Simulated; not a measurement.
## Geometry relaxation, with input and output: Ag$_{12}$H$_{2}$N (part 1 of 3)

- system: Ag$_{12}$H$_{2}$N (slab, 15 atoms in the cell)
- method: DFT PBE, scalar-relativistic, plane waves, PAW, no spin polarisation

The input holds or restrains some coordinates. It belongs to a series of runs on one base structure; here: end point B relaxed. Figures and captions count atoms from 1; the log counts them from 0 in places.

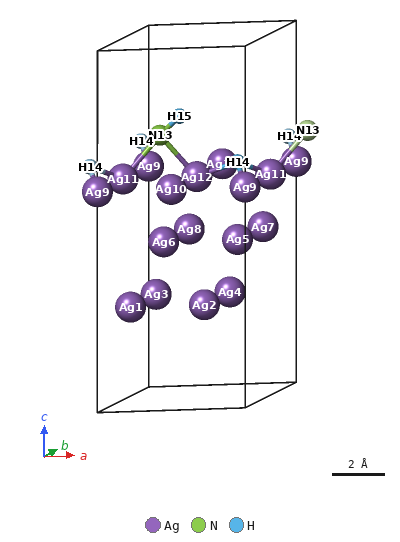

Figure 1. The structure as given in the input (ball-and-stick view of the cell of the calculation, with the vacuum cut short, seen slightly off an axis; neighbours outside the cell are drawn fainter; atoms are numbered from 1 in the order of the input). An atom can appear more than once, as a periodic image.

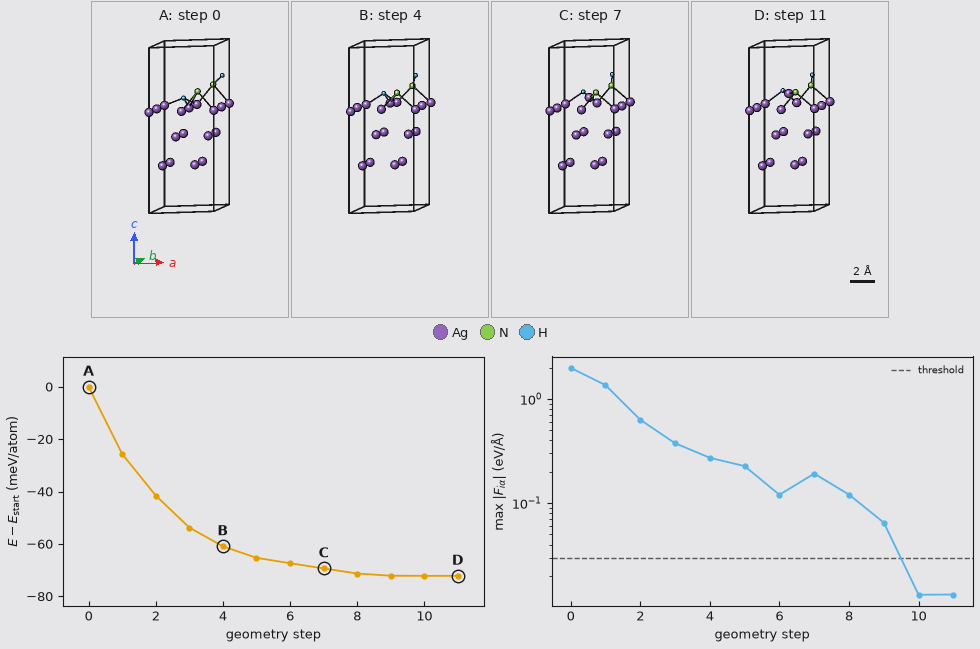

Figure 2. Frames of the restrained relaxation (ball-and-stick view of the cell of the calculation, with the vacuum cut short (origin shifted), seen slightly off an axis) above the curves, on which the letters mark them (the first geometry is step 0 here and step 1 in the log).

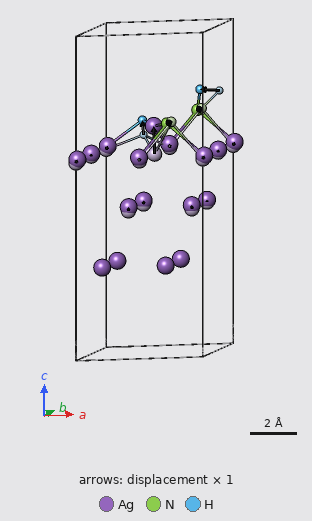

Figure 3. Start (faint) and end (solid) with the displacements as black arrows, at true length (ball-and-stick view of the cell of the calculation, with the vacuum cut short (origin shifted), seen slightly off an axis). Ag9 moves most: 1.23 Å. Largest moves by element: Ag 1.23 Å, H 0.93 Å, N 0.64 Å. The cell stays as it was. Among the contacts that change: Ag9–N13 3.010 → 2.048 Å, N13–H15 1.131 → 1.022 Å, Ag12–H14 1.803 → 1.906 Å, Ag11–H14 1.803 → 1.904 Å. New near contacts form: Ag9–N13 (3.01 → 2.05 Å). Among the angles that change: N13–Ag9–H14 124.1° → 168.6°, Ag11–N13–H15 159.4° → 118.1°, Ag9–N13–Ag11 65.2° → 102.5°. Over 11 geometry steps the energy falls by 72.2 meV per atom. The largest force component left free by the constraints goes from 2 to 0.013 eV/Å. (Atoms are counted from 1 in the order of the input.)

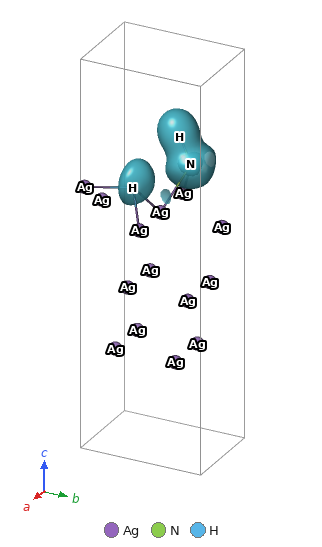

Figure 4. Isosurface of the electron localisation function at 0.65 (cyan), seen slightly off an axis. Only the valence region is drawn (cores and ρ < 0.01 e/Å³ removed). Sticks mark near contacts. Along the contacts the grid gives the following. Ag–H (1.72 Å): the ELF climbs to about 1 towards the hydrogen. The fields are those of the smooth PAW valence density.

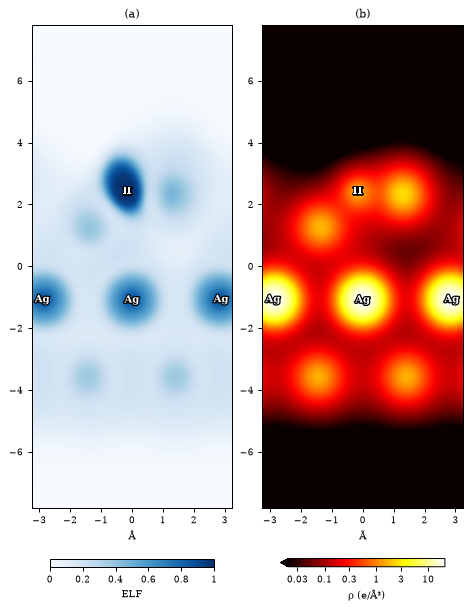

Figure 5. (a) ELF; (b) valence electron density on the (110) plane of the calculation cell, a cut from vacuum to vacuum. Atoms in the plane: Ag and H. The density dies away to nearly zero in the vacuum. The strong features right at Ag lie inside the PAW spheres (semicore, d or f shells) and say nothing about bonding.

These pictures come from the run below.

## The input
```yaml
crystal:
  lattice:
    - [5.784133, 0.0, 0.0]
    - [2.892067, 5.009207, 0.0]
    - [0.0, 0.0, 16.722725]
  atoms:
    - { symbol: Ag, position: [0.16666668, 0.16666665, 0.05979887] }
    - { symbol: Ag, position: [0.66666672, 0.16666665, 0.05979887] }
    - { symbol: Ag, position: [0.16666668, 0.6666666, 0.05979887] }
    - { symbol: Ag, position: [0.66666672, 0.6666666, 0.05979887] }
    - { symbol: Ag, position: [-0.16666668, 0.3333333, 0.20100567] }
    - { symbol: Ag, position: [0.33333336, 0.3333333, 0.20100567] }
    - { symbol: Ag, position: [-0.16666668, 0.83333325, 0.20100567] }
    - { symbol: Ag, position: [0.33333336, 0.83333325, 0.20100567] }
    - { symbol: Ag, position: [0.0, 0.0, 0.34221248] }
    - { symbol: Ag, position: [0.50000004, 0.0, 0.34221248] }
    - { symbol: Ag, position: [0.0, 0.49999995, 0.34221248] }
    - { symbol: Ag, position: [0.50000004, 0.49999995, 0.34221248] }
    - { symbol: "N", position: [0.25000002, 0.49999995, 0.44207659] }
    - { symbol: H, position: [0.8333334, 0.3333333, 0.38287571] }
    - { symbol: H, position: [0.4097057, 0.42039947, 0.48991568] }
basis:
  ecutwfc: 420.0
kpoints:
  mp_grid: { grid: [3, 3, 1] }
hamiltonian:
  xc: pbe
scf:
  occupations: { method: gaussian, width: 0.15 }
  lower_state_search: "off"
relax:
  f_tol: 0.03
  max_steps: 60
  adjacent_minimum: "off"
  constraints: [{ sites: [0, 1, 2, 3] }]
output:
  write_density: true
  write_potential: true
  elf: true
  volumetric_format: npy
```

Command:
```bash
dft run input.yaml --threads 4 --pin off --max-ram 10240MiB --backend cpu --events-out ev --progress --plain --runs-dir out
```

## The program's output
```
Engine: dft, x86_64-unknown-linux-gnu
Pseudopotentials: kind: paw
Pseudopotential: Ag, paw, valence charge 19, recommended cutoff 420 eV (normal), Ag.paw
Pseudopotential: N, paw, valence charge 5, recommended cutoff 420 eV (normal), N.paw
Pseudopotential: H, paw, valence charge 1, recommended cutoff 420 eV (normal), H.paw
Functional definition: PBE
  parameter kappa = 0.804
  parameter beta = 0.06672455060314922
  exchange = pbe_x(kappa = kappa, mu = beta*pi^2/3)
  correlation = pbe_c(beta = beta)
Crystal: 15 atoms, lattice volume = 484.523 Å³
Basis set: ecut = 420 eV, 9523 PW (Γ), exchange–correlation on 80×80×240 points (8 copies of the dense FFT grid, shifted against one another)
Bands: 141, of which v1, the nominal top of the filled ones, is band 118 counted from 1 (117 counted from 0)
Symmetry: 1 space group operations
Space group: P1 (ITA 1), of the structure as read, at distance tolerance 7.9e-5 Å
k-points: 5 of 9 (time reversal used)
Non-local potential: Ag, projectors of the file, l = 0: 3, l = 1: 2, l = 2: 2, l = 3: 1
Non-local potential: N, projectors of the file, l = 0: 2, l = 1: 2, l = 2: 1
Non-local potential: H, projectors of the file, l = 0: 2, l = 1: 1
PAW form: soft (Blöchl's): semilocal exchange-correlation on the pseudo side does not see the compensation charge
PAW one-centre angular grid: Ag, 590 points (default); XC on 64 Gauss nodes
PAW one-centre angular grid: N, 110 points (default); XC on 64 Gauss nodes
PAW one-centre angular grid: H, 110 points (default); XC on 64 Gauss nodes
Initial density: superposition of atomic densities (neutral atoms: chi_scale 0, normalization atom), corrected by the library's trained network
Initial wavefunctions: pseudopotential atomic-orbital guess
Functional: x = pbe(κ = 0.804, μ = 0.2195149727645171), c = pbe(β = 0.06672455060314922)
SCF iter   1: F=—  HF=-91496.703954 eV  |F-HF|=—  |Δ(HF+E_count)|=         —  Δρ=7.38e-3  dr2=1.91e0  ethr=1.77e-3  ⟨swp⟩=6.2  Hψ=2755  notcnv=0  defer=33
preconditioner: auto → LDOS  [metal: Δε(μ)=0.023 eV  Ē_g=9.223 eV  σ=0.150 eV  W_gap=0.09  n_scr=108 (ndim 8)  ℏωp=19.9 eV  f_vac=0.497  D(μ)=4.98/eV (n_scr^D=24)  β→1.0]
SCF iter   2: F=—  HF=-91496.611199 eV  |F-HF|=—  |Δ(HF+E_count)|=   9.28e-2  Δρ=4.79e-3  dr2=3.38e-1  ethr=8.11e-4  ⟨swp⟩=2.0  Hψ=823  notcnv=0  defer=73
SCF iter   3: F=—  HF=-91496.607477 eV  |F-HF|=—  |Δ(HF+E_count)|=   3.72e-3  Δρ=1.52e-3  dr2=5.85e-2  ethr=1.44e-4  ⟨swp⟩=2.0  Hψ=644  notcnv=0  defer=73
SCF iter   4: F=—  HF=-91496.607161 eV  |F-HF|=—  |Δ(HF+E_count)|=   3.16e-4  Δρ=5.84e-4  dr2=4.57e-3  ethr=2.49e-5  ⟨swp⟩=1.2  Hψ=628  notcnv=0  defer=73
SCF iter   5: F=—  HF=-91496.607129 eV  |F-HF|=—  |Δ(HF+E_count)|=   3.18e-5  Δρ=1.79e-4  dr2=2.82e-4  ethr=1.95e-6  ⟨swp⟩=2.2  Hψ=919  notcnv=0  defer=48
SCF iter   6: F=—  HF=-91496.607213 eV  |F-HF|=—  |Δ(HF+E_count)|=   8.43e-5  Δρ=1.18e-4  dr2=7.59e-5  ethr=1.20e-7  ⟨swp⟩=2.0  Hψ=992  notcnv=0  defer=48
SCF iter   7: F=-91496.607182 eV  HF=-91496.607194 eV  |F-HF|=1.14e-5  |Δ(HF+E_count)|=   1.99e-5  Δρ=4.06e-5  dr2=1.48e-5  ethr=9.57e-9  ⟨swp⟩=11.0  Hψ=6310  notcnv=0
SCF 1 converged in 7 iterations: F = -91496.607182 eV  dr2 = 1.48e-5
  greatest PAW one-centre occupation: 1.000 electrons in one spin orbital (limit 2), on the Ag atom at site 11 (counted from 0), in its partial waves of l = 0
relax step   1: F+E_penalty+E_count = -91496.60718213 eV  Δ(F+E_penalty+E_count) = +0.000e0 eV  max|allowed force component| = 1.990e0 eV/Å  Δτ_max = 0.0000 Å  (7 SCF iters, dr2 threshold 2.25e-5 eV, accepted)
Initial density: handed on by an earlier stage of this run
Initial wavefunctions: those handed on with the density
iter 1 solved again at ethr=1.36e-4 eV; its pass at ethr=3.10e-3 eV (dr2=3.19e-1 eV) is discarded
SCF iter   1: F=—  HF=-91497.049223 eV  |F-HF|=—  |Δ(HF+E_count)|=         —  Δρ=7.90e-3  dr2=3.10e-1  ethr=1.36e-4  ⟨swp⟩=1.6  Hψ=2578  notcnv=0  defer=62
preconditioner: auto → LDOS  [metal: Δε(μ)=0.020 eV  Ē_g=9.173 eV  σ=0.150 eV  W_gap=0.08  n_scr=108 (ndim 8)  ℏωp=19.9 eV  f_vac=0.492  D(μ)=5.61/eV (n_scr^D=24)  β→1.0]
SCF iter   2: F=—  HF=-91497.023920 eV  |F-HF|=—  |Δ(HF+E_count)|=   2.53e-2  Δρ=4.78e-3  dr2=1.37e-1  ethr=1.32e-4  ⟨swp⟩=2.0  Hψ=1101  notcnv=0  defer=62
SCF iter   3: F=—  HF=-91496.995153 eV  |F-HF|=—  |Δ(HF+E_count)|=   2.88e-2  Δρ=1.29e-3  dr2=1.33e-2  ethr=5.81e-5  ⟨swp⟩=2.0  Hψ=1058  notcnv=0  defer=62
SCF iter   4: F=—  HF=-91496.992497 eV  |F-HF|=—  |Δ(HF+E_count)|=   2.66e-3  Δρ=3.54e-4  dr2=1.26e-3  ethr=5.68e-6  ⟨swp⟩=2.0  Hψ=1161  notcnv=0  defer=69
SCF iter   5: F=—  HF=-91496.992417 eV  |F-HF|=—  |Δ(HF+E_count)|=   8.02e-5  Δρ=1.01e-4  dr2=1.10e-4  ethr=5.34e-7  ⟨swp⟩=2.0  Hψ=969  notcnv=0  defer=69
SCF iter   6: F=-91496.992442 eV  HF=-91496.992456 eV  |F-HF|=1.40e-5  |Δ(HF+E_count)|=   3.85e-5  Δρ=4.38e-5  dr2=2.27e-5  ethr=4.26e-8  ⟨swp⟩=9.6  Hψ=5775  notcnv=0
SCF 2 converged in 6 iterations: F = -91496.992442 eV  dr2 = 2.27e-5
relax step   2: F+E_penalty+E_count = -91496.99244157 eV  Δ(F+E_penalty+E_count) = -3.853e-1 eV  max|allowed force component| = 1.359e0 eV/Å  Δτ_max = 0.1915 Å  (6 SCF iters, dr2 threshold 1.00e-4 eV, accepted)
SCF iter   1: F=—  HF=-91497.279264 eV  |F-HF|=—  |Δ(HF+E_count)|=         —  Δρ=8.51e-3  dr2=2.58e-1  ethr=9.01e-4  ⟨swp⟩=4.0  Hψ=1550  notcnv=0  defer=64
preconditioner: auto → LDOS  [metal: Δε(μ)=0.198 eV  Ē_g=9.217 eV  σ=0.150 eV  W_gap=0.48  n_scr=108 (ndim 8)  ℏωp=19.9 eV  f_vac=0.491  D(μ)=5.91/eV (n_scr^D=36)  β→1.0]
SCF iter   2: F=—  HF=-91497.255295 eV  |F-HF|=—  |Δ(HF+E_count)|=   2.40e-2  Δρ=4.41e-3  dr2=1.19e-1  ethr=1.10e-4  ⟨swp⟩=2.2  Hψ=1203  notcnv=0  defer=74
SCF iter   3: F=—  HF=-91497.233202 eV  |F-HF|=—  |Δ(HF+E_count)|=   2.21e-2  Δρ=1.22e-3  dr2=1.33e-2  ethr=5.07e-5  ⟨swp⟩=2.2  Hψ=1028  notcnv=0  defer=74
SCF iter   4: F=—  HF=-91497.230347 eV  |F-HF|=—  |Δ(HF+E_count)|=   2.85e-3  Δρ=3.18e-4  dr2=8.23e-4  ethr=5.64e-6  ⟨swp⟩=2.0  Hψ=1074  notcnv=0  defer=70
SCF iter   5: F=—  HF=-91497.230244 eV  |F-HF|=—  |Δ(HF+E_count)|=   1.03e-4  Δρ=8.55e-5  dr2=1.02e-4  ethr=3.50e-7  ⟨swp⟩=2.2  Hψ=976  notcnv=0  defer=70
SCF iter   6: F=-91497.230228 eV  HF=-91497.230254 eV  |F-HF|=2.61e-5  |Δ(HF+E_count)|=   9.36e-6  Δρ=4.25e-5  dr2=3.07e-5  ethr=4.26e-8  ⟨swp⟩=9.2  Hψ=5650  notcnv=0
SCF 3 converged in 6 iterations: F = -91497.230228 eV  dr2 = 3.07e-5
relax step   3: F+E_penalty+E_count = -91497.23022755 eV  Δ(F+E_penalty+E_count) = -2.378e-1 eV  max|allowed force component| = 6.318e-1 eV/Å  Δτ_max = 0.1945 Å  (6 SCF iters, dr2 threshold 1.00e-4 eV, accepted)
SCF iter   1: F=—  HF=-91497.444200 eV  |F-HF|=—  |Δ(HF+E_count)|=         —  Δρ=7.75e-3  dr2=1.68e-1  ethr=9.20e-4  ⟨swp⟩=4.2  Hψ=1528  notcnv=0  defer=67
[...]
preconditioner: auto → LDOS  [metal: Δε(μ)=0.192 eV  Ē_g=9.202 eV  σ=0.150 eV  W_gap=0.50  n_scr=108 (ndim 8)  ℏωp=19.9 eV  f_vac=0.491  D(μ)=6.18/eV (n_scr^D=38)  β→1.0]
relax step   4: F+E_penalty+E_count = -91497.41354251 eV  Δ(F+E_penalty+E_count) = -1.833e-1 eV  max|allowed force component| = 3.761e-1 eV/Å  Δτ_max = 0.1959 Å  (5 SCF iters, dr2 threshold 8.62e-5 eV, accepted)
preconditioner: auto → LDOS  [metal: Δε(μ)=0.166 eV  Ē_g=9.190 eV  σ=0.150 eV  W_gap=0.45  n_scr=108 (ndim 8)  ℏωp=19.9 eV  f_vac=0.490  D(μ)=6.47/eV (n_scr^D=38)  β→1.0]
relax step   5: F+E_penalty+E_count = -91497.52087291 eV  Δ(F+E_penalty+E_count) = -1.073e-1 eV  max|allowed force component| = 2.725e-1 eV/Å  Δτ_max = 0.2000 Å  (6 SCF iters, dr2 threshold 3.06e-5 eV, accepted)
preconditioner: auto → LDOS  [metal: Δε(μ)=0.008 eV  Ē_g=9.144 eV  σ=0.150 eV  W_gap=0.03  n_scr=108 (ndim 8)  ℏωp=19.9 eV  f_vac=0.489  D(μ)=6.86/eV (n_scr^D=38)  β→1.0]
  Residual-converged pass: ⟨swp⟩=1.0  Hψ=725  notcnv=0  max |occ|·‖R‖ = 6.9e-9 eV (tolerance 1.0e-8 eV)  dr2=1.94e-5  dr2_onsite=2.29e-7  max |Δocc| = 2.5e-11
relax step   6: F+E_penalty+E_count = -91497.58683501 eV  Δ(F+E_penalty+E_count) = -6.596e-2 eV  max|allowed force component| = 2.267e-1 eV/Å  Δτ_max = 0.2000 Å  (6 SCF iters, dr2 threshold 2.63e-5 eV, accepted)
preconditioner: auto → LDOS  [metal: Δε(μ)=0.045 eV  Ē_g=9.083 eV  σ=0.150 eV  W_gap=0.17  n_scr=108 (ndim 8)  ℏωp=19.9 eV  f_vac=0.486  D(μ)=7.33/eV (n_scr^D=38)  β→1.0]
relax step   7: F+E_penalty+E_count = -91497.61768372 eV  Δ(F+E_penalty+E_count) = -3.085e-2 eV  max|allowed force component| = 1.203e-1 eV/Å  Δτ_max = 0.2000 Å  (6 SCF iters, dr2 threshold 2.70e-5 eV, accepted)
preconditioner: auto → LDOS  [metal: Δε(μ)=0.054 eV  Ē_g=9.064 eV  σ=0.150 eV  W_gap=0.20  n_scr=108 (ndim 8)  ℏωp=19.9 eV  f_vac=0.484  D(μ)=7.80/eV (n_scr^D=50)  β→1.0]
relax step   8: F+E_penalty+E_count = -91497.64751395 eV  Δ(F+E_penalty+E_count) = -2.983e-2 eV  max|allowed force component| = 1.920e-1 eV/Å  Δτ_max = 0.1965 Å  (7 SCF iters, dr2 threshold 4.08e-6 eV, accepted)
preconditioner: auto → LDOS  [metal: Δε(μ)=0.049 eV  Ē_g=9.021 eV  σ=0.150 eV  W_gap=0.18  n_scr=108 (ndim 8)  ℏωp=19.9 eV  f_vac=0.480  D(μ)=8.28/eV (n_scr^D=50)  β→1.0]
  greatest PAW one-centre occupation: 1.000 electrons in one spin orbital (limit 2), on the Ag atom at site 10 (counted from 0), in its partial waves of l = 0
```

The PBE relaxation behind this (15 atoms in its input) took 74 s (wall time) on 4 threads of Intel Xeon Platinum 8488C (Sapphire Rapids), with a peak memory of 1.8 GiB. The host was shared, so the time is rough. The program was a development build.
